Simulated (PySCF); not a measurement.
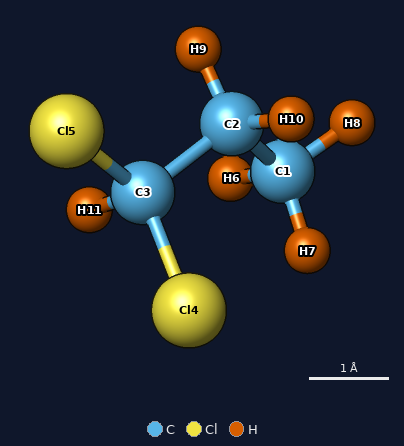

**Figure 1.** The structure as given in the input (ball-and-stick view, seen at a tilt; atoms are numbered from 1 in the order of the input).

NMR shielding calculation of C3H6Cl2

System: C3H6Cl2, SMILES CCC(Cl)Cl.
Method: GIAO PBE0/pcSseg-1 NMR shielding, non-relativistic, gas phase (PySCF 2.14.0).

The geometry comes from this level: GFN2-xTB, MD frame at 9975 fs, 150 K. Figures and captions count atoms from 1; the log counts them from 0 in places.

### The program's output
```
coarse grid: 10232 points
cycle   1  E = -1037.7579830455  dE =  4.989e-01  |g| = 3.907e-01  |ddm| = 2.872e+00
cycle   2  E = -1037.7339666781  dE =  2.402e-02  |g| = 5.261e-01  |ddm| = 7.793e-01
cycle   3  E = -1037.7969505301  dE = -6.298e-02  |g| = 5.657e-02  |ddm| = 4.429e-01
cycle   4  E = -1037.7975985758  dE = -6.480e-04  |g| = 2.609e-02  |ddm| = 6.897e-02
cycle   5  E = -1037.7977627916  dE = -1.642e-04  |g| = 5.290e-03  |ddm| = 2.760e-02
cycle   6  E = -1037.7977695070  dE = -6.715e-06  |g| = 1.089e-03  |ddm| = 7.049e-03
final grid: 89352 points
cycle   7  E = -1037.8258510956  dE = -3.066e-05  |g| = 7.125e-03  |ddm| = 1.888e-02
cycle   8  E = -1037.8258445800  dE =  6.516e-06  |g| = 8.440e-03  |ddm| = 1.211e-02
cycle   9  E = -1037.8258623123  dE = -1.773e-05  |g| = 1.235e-03  |ddm| = 7.787e-03
cycle  10  E = -1037.8258626059  dE = -2.936e-07  |g| = 3.117e-04  |ddm| = 1.453e-03
cycle  11  E = -1037.8258626286  dE = -2.272e-08  |g| = 4.483e-05  |ddm| = 2.481e-04
cycle  12  E = -1037.8258626290  dE = -4.547e-10  |g| = 1.053e-05  |ddm| = 5.570e-05
```

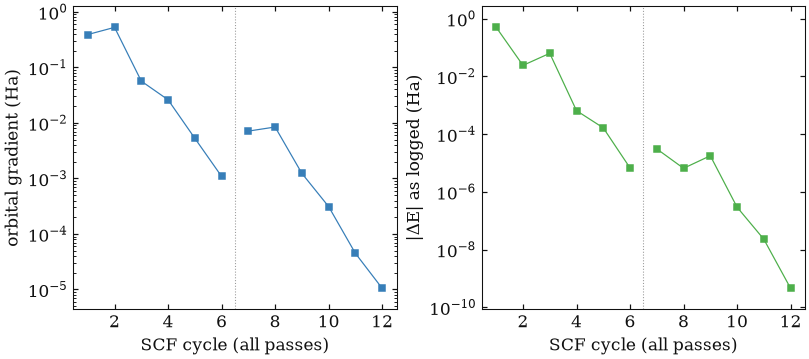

**Figure 2.** Convergence of the self-consistent field: orbital gradient and size of the energy change against the SCF cycle. The dotted line marks the change from a coarse to the final integration grid. The first 6 cycles use a coarse grid, the final grid takes over at cycle 7, and the field converges after 12 cycles in all.

```
converged SCF energy = -1037.8258626290

GIAO shielding tensors (ppm)
atom      isotropic    diamagn.    paramagn.     s11        s22        s33       span
  0 C      171.508     248.880     -77.372    158.293    169.195    187.036     28.744
  1 C      144.991     245.524    -100.534    129.015    137.592    168.365     39.350
  2 C      107.406     242.260    -134.854     72.755    119.834    129.628     56.873
  3 Cl     722.364    1145.756    -423.392    518.688    639.743   1008.662    489.974
  4 Cl     683.749    1143.226    -459.478    384.007    649.219   1018.020    634.013
  5 H       30.305      29.982       0.323     26.188     27.761     36.968     10.780
  6 H       30.557      30.697      -0.140     25.322     31.500     34.848      9.526
  7 H       29.786      29.296       0.489     24.928     26.868     37.561     12.633
  8 H       30.366      29.429       0.937     24.680     30.932     35.487     10.807
  9 H       29.396      27.955       1.440     25.567     29.420     33.200      7.633
 10 H       26.495      27.221      -0.727     22.469     26.505     30.510      8.041
```

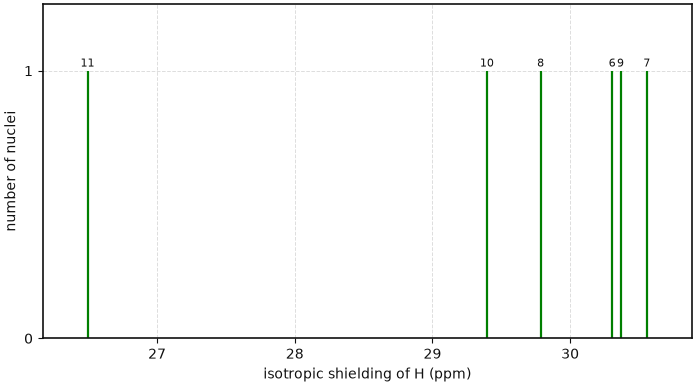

**Figure 3.** Isotropic shieldings of the hydrogen nuclei in this fixed geometry, labelled by atom number; shielding grows to the right, so chemical shift grows to the left. The least shielded is H11 (26.5 ppm), the most shielded H7 (30.6 ppm).

This output came from the following input.

### The input
```
{"job": {"kind": "nmr", "xc": "PBE0", "basis": "pcSseg-1", "pop": false}, "charge": 0, "multiplicity": 1}
C     -0.186611    -0.444692     0.483282
C      0.334642    -0.091275     1.854199
C      1.641832     0.674781     1.768699
Cl     1.421851     2.251857     1.088185
Cl     2.435593     0.865191     3.318767
H      0.457504    -1.136121    -0.108372
H     -0.259250     0.444152    -0.115265
H     -1.187913    -0.930890     0.571375
H      0.531451    -0.955509     2.429724
H     -0.393515     0.582411     2.356347
H      2.331907     0.112376     1.134025
```

The first line tells a small driver script what to run in PySCF; the rest is the geometry in Å.

Command:
```bash
OMP_NUM_THREADS=1 python <driver script> task.json out
```

### Key numbers

```tsv
quantity	value
outcome	converged
total energy	−1037.825863 hartree
HOMO	−8.56 eV
LUMO	0.46 eV
dipole moment	2.23 D
isotropic shielding, C	107.4 to 171.5 ppm
isotropic shielding, Cl	683.7 to 722.4 ppm
isotropic shielding, H	26.5 to 30.6 ppm
hardware	1 CPU thread, shared host
wall time	6.7 s
peak memory	0.66 GiB
```

Hardware used: one thread of Intel Xeon 6985P-C. The machine was shared with other jobs.
